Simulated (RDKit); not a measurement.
# extended Hückel run of OH (SMILES [OH])

We compute energy and one-electron properties of OH. Input form: a Python script.

Program for the calculation: RDKit 2026.09.1.

## 1. The structure to begin with

The species is OH (2 atoms), meant as a doublet with charge 0. SMILES: `[OH]`. Geometry: relaxed at PBE0-D4/def2-TZVP.

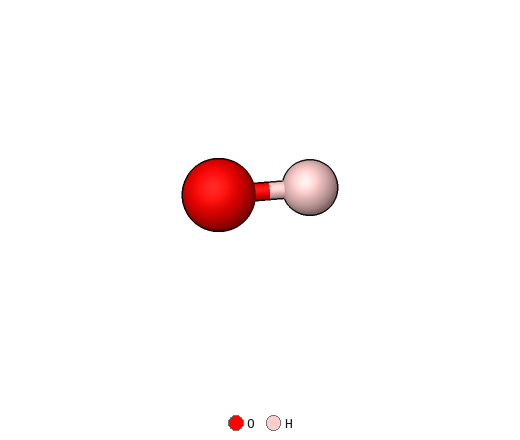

Viewed from a chosen angle; oxygen red, hydrogen pink.

## 2. The charge distribution at extended Hückel

The input, mol.xyz:

```xyz
2

O      0.415880    -0.133150     0.214550
H     -0.415880     0.133150    -0.214550
```

The input, ff.py:

```python
# eht eht with RDKit
import json
import numpy as np
from rdkit import Chem
from rdkit.Chem import AllChem
from rdkit.Chem import rdDetermineBonds
from rdkit.Chem import rdEHTTools

mol = Chem.MolFromXYZFile("mol.xyz")
symbols = [a.GetSymbol() for a in mol.GetAtoms()]
start = mol.GetConformer().GetPositions().copy()

ok, res = rdEHTTools.RunMol(mol, keepOverlapAndHamiltonianMatrices=True)
if not ok:
    raise RuntimeError("the extended Hueckel run failed")
eps = np.array(res.GetOrbitalEnergies())
nel = res.numElectrons
homo = (nel + 1) // 2 - 1
print(f"{res.numOrbitals} orbitals, {nel} valence electrons, sum of one-electron energies {res.totalEnergy:.4f} eV")
for i in range(max(0, homo - 3), min(len(eps), homo + 4)):
    print(f"{i + 1:4d} {eps[i]:10.4f} eV", "(HOMO)" if i == homo else "(LUMO)" if i == homo + 1 else "")
q = np.array(res.GetAtomicCharges())
print("Mulliken charges:", " ".join(f"{a}{i + 1}={c:+.3f}" for i, (a, c) in enumerate(zip(symbols, q))))
op = res.GetReducedOverlapPopulationMatrix()
pairs = [(k, i, op[i * (i + 1) // 2 + k]) for i in range(len(symbols)) for k in range(i) if abs(op[i * (i + 1) // 2 + k]) > 0.1]
print("reduced overlap populations above 0.1")
for k, i, p in pairs:
    print(f"  {symbols[k]}{k + 1}-{symbols[i]}{i + 1} {p:7.3f}")
json.dump(dict(symbols=symbols, start=start.tolist(), energy=res.totalEnergy * 23.060548, homo=eps[homo], lumo=eps[homo + 1] if homo + 1 < len(eps) else None, orbital_energies=eps.round(4).tolist(), charges_mulliken=q.tolist(), bond_orders=[[k + 1, i + 1, round(p, 4)] for k, i, p in pairs], nel=nel), open("results.json", "w"))
```

Started as:

```sh
$ python ff.py
```

Log:

```text
!!! Warning !!! Distance between atoms 2 and 1 (0.973071 A) is suspicious.
5 orbitals, 7 valence electrons, sum of one-electron energies -142.8577 eV
   1   -33.3831 eV
   2   -15.8457 eV
   3   -14.8000 eV
   4   -14.8000 eV (HOMO)
   5     6.3948 eV (LUMO)
Mulliken charges: O1=-0.481 H2=+0.481
reduced overlap populations above 0.1
  O1-H2   0.587
```

Run time: 0.24 s. Hardware: 1 thread of Intel Xeon Platinum 8259CL at 2.50GHz (Skylake/Cascade Lake), shared host.

Atomic charges (e):

```csv
atom,Mulliken
O1,-0.481
H2,+0.481
```

## 3. Outcome

Level: extended Hückel.

| quantity | value |
| --- | --- |
| sum of orbital energies | -5.24992 Eh |
| HOMO energy (as the program lists it) | -14.80 eV |
| LUMO energy (as the program lists it) | 6.39 eV |
